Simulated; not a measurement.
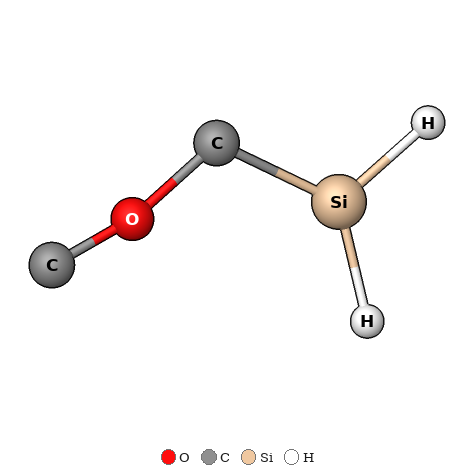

The computed structure is the end point of a PBE0-D4/def2-TZVP optimisation. No frequency run is at hand to confirm it as a minimum. Level of theory: RKS PBE0-D4/def2-TZVPP.

**What is the HOMO energy (Kohn–Sham orbital)?**

−6.65 eV.

**Estimate the LUMO energy (Kohn–Sham orbital).**

−2.40 eV.

The PBE0-D4/def2-TZVPP run behind this (6 atoms in its input) took 2.1 s on 2 threads of Arm Neoverse V1. The host was shared, so the time is rough. The program was a development build.
